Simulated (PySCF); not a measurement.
```xyz
16
charge 0, multiplicity 1
Zr    0.4983   -0.0135   -1.4466
C    -0.8084   -0.0158    0.6757
C    -2.2819   -0.0814    0.6085
O    -2.9036   -1.1098    0.6695
C     0.0648   -1.1382    0.7541
C     1.3845   -0.6523    0.8116
C     1.3388    0.7716    0.7818
C    -0.0113    1.1649    0.7069
H    -2.7913    0.9086    0.5080
H    -0.2599   -2.1776    0.7501
H     2.2910   -1.2556    0.8545
H     2.2023    1.4362    0.7987
H    -0.3878    2.1864    0.6569
Cl    2.7152   -0.0161   -2.2168
Cl   -0.5531    1.8410   -2.4361
Cl   -0.5320   -1.8823   -2.4103
```

What structure does this define?

It has 16 atoms: 6 carbon, 5 hydrogen, 3 chlorine, 1 oxygen and 1 zirconium (C₆H₅Cl₃OZr). Its SMILES string is `O=C[c-]12->[Zr+]345([Cl])([Cl])([Cl])<-[cH]([cH]->3[cH]->41)[cH]->52`. Among its groups: aldehyde. The point group is C1. Coordination, clear cases only: 1 C trigonal planar.

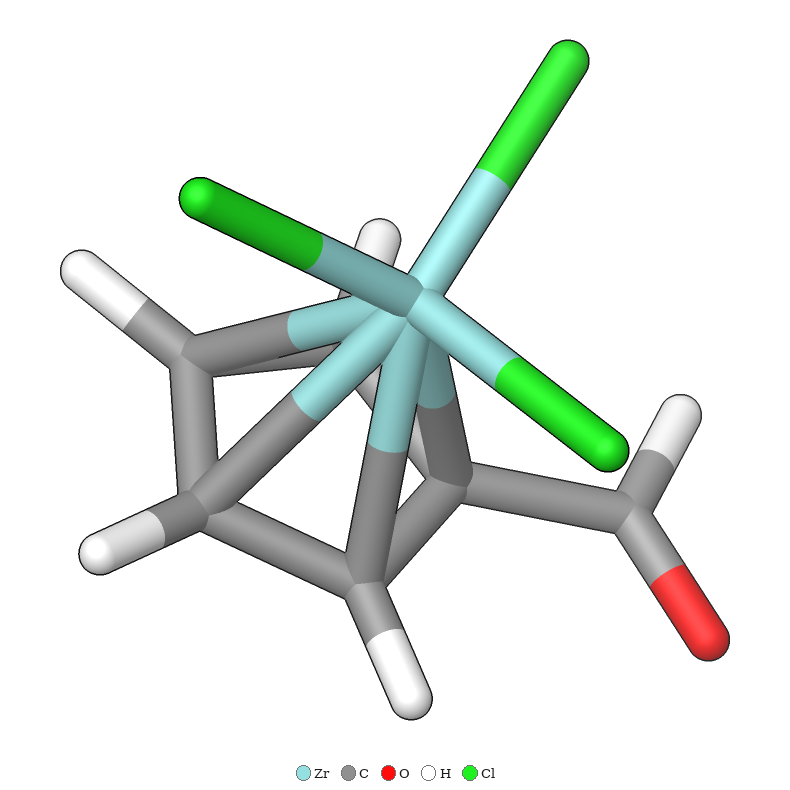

Figure drawn from computed geometries.

The TDDFT B3LYP/def2-SVPD run behind this (16 atoms in its input) needed 12 min of wall time on one thread of Arm Neoverse V2, with a peak memory of 1.7 GiB. The host was shared with other jobs, which can slow a run.
